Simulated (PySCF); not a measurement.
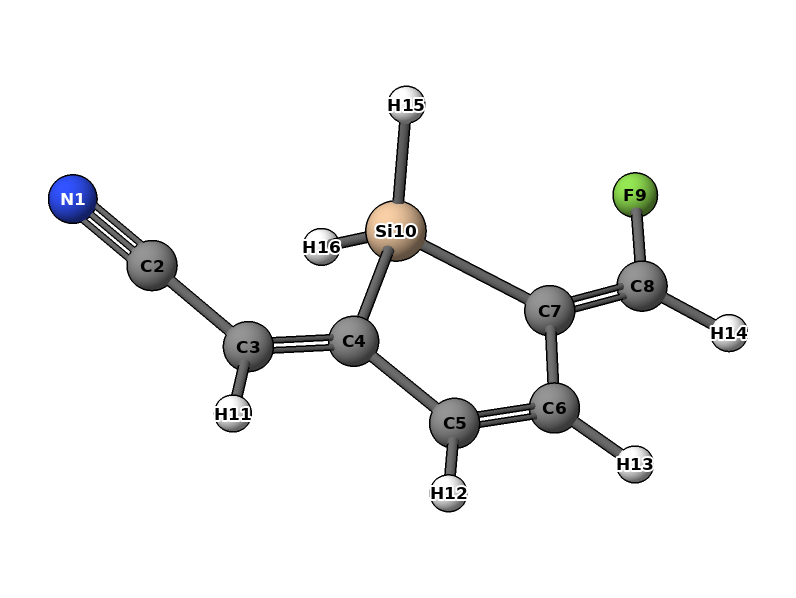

The questions are on isotropic NMR shieldings of the H atoms. Computed geometry: GFN2-xTB optimisation. No frequency run is at hand to confirm it as a minimum. Method: GIAO PBE0/pcSseg-1 NMR shielding, non-relativistic, gas phase (PySCF 2.14.0).

### Which H atom is the most shielded (lowest chemical shift)?

H15, H16 (26.61 to 26.62 ppm).

### Which H atom is the least shielded (highest chemical shift)?

H14 (24.07 ppm).

### How wide is the range of H shifts?

2.55 ppm.

Give the isotropic NMR shieldings of the H atoms atom by atom.

| atom | σ (ppm) |
| --- | --- |
| H11 | 25.87 |
| H12 | 24.99 |
| H13 | 24.83 |
| H14 | 24.07 |
| H15 | 26.62 |
| H16 | 26.61 |

The geometry is semi-empirical. Around Si such bond lengths and angles can be off by a tenth of an ångström or more and by several degrees, and values that hang on the shape move with them.

Timing: the PBE0/pcSseg-1 NMR shielding run behind this (16 atoms in its input) took 78 s of wall time on one thread of Arm Neoverse N1, with a peak memory of 0.92 GiB. The host was shared, so the time is rough.
